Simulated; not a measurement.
## CH$_{5}$BFNO: frequency calculation

The run: frequency calculation of CH$_{5}$BFNO, SMILES COB(N)F. Method and program: B3LYP/6-31G*, RKS.

The geometry was optimised with B3LYP/6-31G*. Figures and captions count atoms from 1; the log counts them from 0 in places.

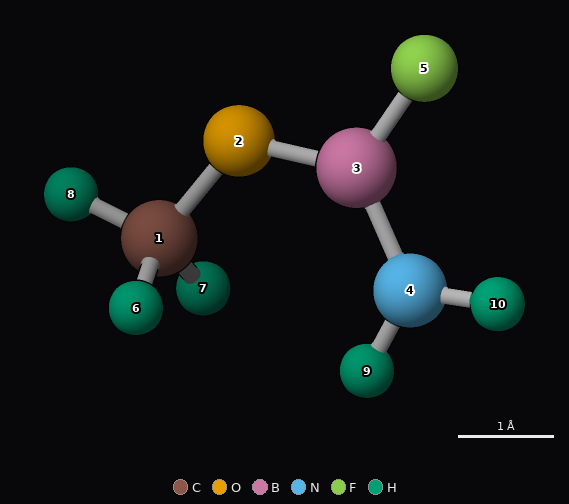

*The structure as given in the input (ball-and-stick view, seen at a tilt; atoms are numbered from 1 in the order of the input).*

The input
```yaml
crystal:
  periodic: [false, false, false]
  atoms:
    - symbol: C
      position_ang: [-1.343842, 0.265139, -0.482071]
    - symbol: O
      position_ang: [-0.091966, 0.111755, -1.122644]
    - symbol: B
      position_ang: [1.041211, -0.142783, -0.403655]
    - symbol: "N"
      position_ang: [1.096681, -0.277136, 1.001013]
    - symbol: F
      position_ang: [2.176591, -0.270722, -1.109892]
    - symbol: H
      position_ang: [-1.338366, 1.111236, 0.219408]
    - symbol: H
      position_ang: [-1.633245, -0.644028, 0.063496]
    - symbol: H
      position_ang: [-2.094303, 0.459674, -1.252912]
    - symbol: H
      position_ang: [0.302395, -0.198353, 1.616209]
    - symbol: H
      position_ang: [1.967744, -0.465684, 1.473848]
basis:
  gaussian: {orbitals: "6-31G*"}
hamiltonian: {xc: {name: B3LYP}}
phonons: {temperatures: {t_min: 298.15, t_max: 298.15, t_step: 1}}
```

Launched with:
```bash
dft run molecule.yaml --threads 1 --pin off --max-ram 3480MiB --events-out events.jsonl --progress --plain --runs-dir runs
```

The program's output
```
Functional definition: B3LYP
  name "B3LYP"
  parameter a0 = 0.2
  parameter ax = 0.72
  parameter ac = 0.81
  exchange = (1 - a0 - ax)*slater_x + ax*b88_x + a0*exact_x
  correlation = (1 - ac)*vwn_rpa_c + ac*lyp_c
931 factors; integrals over basis functions are off by at most 3.9e-4 eV
mean field evaluation 1: about -8044.5874 eV, gradient 6.6e1 eV
mean field evaluation 2: about -8039.0016 eV, gradient 8.4e1 eV
mean field evaluation 4: about -8052.5502 eV, gradient 3.1e0 eV
mean field evaluation 8: about -8052.5820 eV, gradient 3.0e-2 eV
mean field -8052.58195870 eV, -295.9269287460 hartree, gradient 2.4e-5 eV, S^2 0.000000; 0 other end points of the search recorded, 0 dependent functions left out
the calculation of the forces begins
reference -8052.58213904 eV, -295.9269353735 hartree; 20, 20 occupied and 65, 65 virtual orbitals, 931 factors
these checks for a lower state are left out or cut short: stability, starts, cluster_reference, orbital_swaps, neighbouring_geometries, increment
931 factors; integrals over basis functions are off by at most 3.9e-4 eV
mean field evaluation 16: about -8052.5649 eV, gradient 1.9e-1 eV
mean field -8052.58179998 eV, -295.9269229133 hartree, gradient 7.3e-7 eV, S^2 0.000000; 0 other end points of the search recorded, 0 dependent functions left out
[... from here on the field's lines of each further geometry are left out, up to the last ...]
the calculation of the forces begins
reference -8052.58209429 eV, -295.9269337291 hartree; 20, 20 occupied and 65, 65 virtual orbitals, 931 factors
these checks for a lower state are left out or cut short: stability, starts, cluster_reference, orbital_swaps, neighbouring_geometries, increment
931 factors; integrals over basis functions are off by at most 3.9e-4 eV
mean field -8052.58191301 eV, -295.9269270669 hartree, gradient 2.2e-6 eV, S^2 0.000000; 0 other end points of the search recorded, 0 dependent functions left out
the calculation of the forces begins
reference -8052.58209334 eV, -295.9269336942 hartree; 20, 20 occupied and 65, 65 virtual orbitals, 931 factors
Total energy: -8052.58213904 eV, -295.9269353735 hartree
Atom 0 at    -1.343842     0.265139    -0.482071 Å, force    -0.000470     0.000190    -0.000219 eV/Å
Atom 1 at    -0.091966     0.111755    -1.122644 Å, force    -0.000034    -0.000253    -0.000144 eV/Å
Atom 2 at     1.041211    -0.142783    -0.403655 Å, force     0.000292     0.000481     0.000159 eV/Å
Atom 3 at     1.096681    -0.277136     1.001013 Å, force     0.000510    -0.000236     0.000081 eV/Å
Atom 4 at     2.176591    -0.270722    -1.109892 Å, force    -0.000271    -0.000124    -0.000187 eV/Å
Atom 5 at    -1.338366     1.111236     0.219408 Å, force     0.000060    -0.000118    -0.000034 eV/Å
Atom 6 at    -1.633245    -0.644028     0.063496 Å, force     0.000191     0.000023    -0.000028 eV/Å
Atom 7 at    -2.094303     0.459674    -1.252912 Å, force     0.000087     0.000017     0.000149 eV/Å
Atom 8 at     0.302395    -0.198353     1.616209 Å, force    -0.000069    -0.000019     0.000029 eV/Å
Atom 9 at     1.967744    -0.465684     1.473848 Å, force    -0.000298     0.000040     0.000194 eV/Å
Dipole moment:    -0.347561     0.004067     0.610247 e Å
Vibrations: 120.72 137.98 233.48 324.31 406.18 481.47 524.13 653.67 817.24 901.93 1125.21 1192.13 1223.28 1417.56 1433.46 1532.26 1532.58 1539.48 1664.52 3016.07 3069.60 3132.44 3622.05 3716.48 cm⁻¹, zero-point energy 2.096463 eV
```

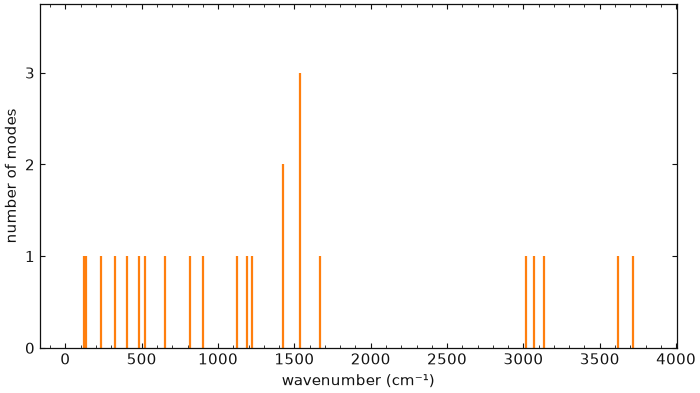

*Harmonic vibrational wavenumbers from the force constants; neighbouring modes closer than 16 cm⁻¹ are counted in one stick.*

24 modes from 121 to 3716 cm⁻¹, none imaginary.

Summary

```csv
quantity,value
outcome,converged
total energy,−295.926935 hartree
basis functions,85
largest force,0.001 eV/Å
zero-point energy,0.077044 hartree
dipole moment,3.37 D
"wavenumbers, lowest and highest",121 and 3716 cm⁻¹
hardware,"1 thread of Arm Neoverse V2, 24 GiB of memory available, shared host"
wall time,2 min
peak memory,0.16 GiB
```
